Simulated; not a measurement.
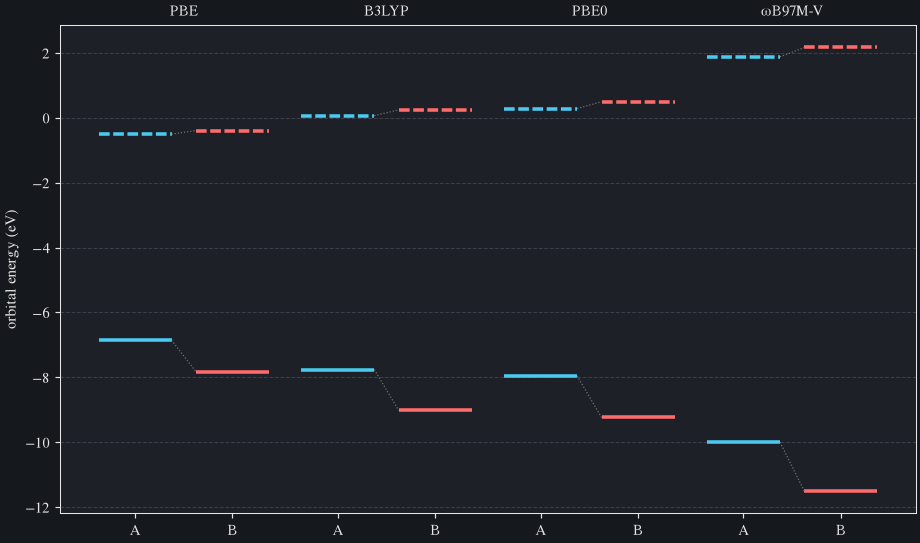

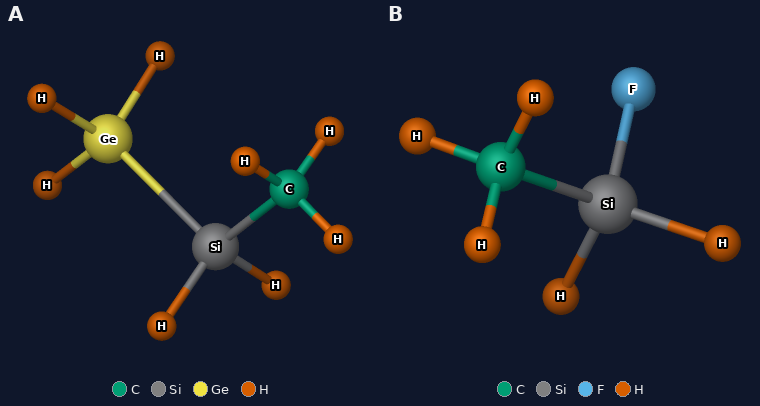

One change: A, CH₈GeSi (SMILES C[SiH2][GeH3]), becomes B, CH₅FSi (SMILES C[SiH2]F). GeH₃ on Si is replaced by F. HOMO (solid) and LUMO (dashed) computed in def2-TZVPP at PBE0-D4/def2-TZVP geometries, both minima by their frequencies, gas phase. Empty levels above zero depend strongly on the basis.

What does the change do to HOMO and LUMO?

PBE: the HOMO falls by 0.97 eV, the LUMO rises by 0.11 eV, and the separation goes from 6.35 to 7.43 eV. B3LYP: the HOMO falls by 1.26 eV, the LUMO rises by 0.18 eV, and the separation goes from 7.83 to 9.27 eV. PBE0: the HOMO falls by 1.28 eV, the LUMO rises by 0.21 eV, and the separation goes from 8.24 to 9.73 eV. ωB97M-V: the HOMO falls by 1.51 eV, the LUMO rises by 0.29 eV, and the separation goes from 11.88 to 13.68 eV.

Do the functionals agree on the effect?

They agree on the direction for both levels; the HOMO shift lies between −1.51 and −0.97 eV and the LUMO shift between 0.11 and 0.29 eV, while the separations themselves differ by up to 6.2 eV between functionals.
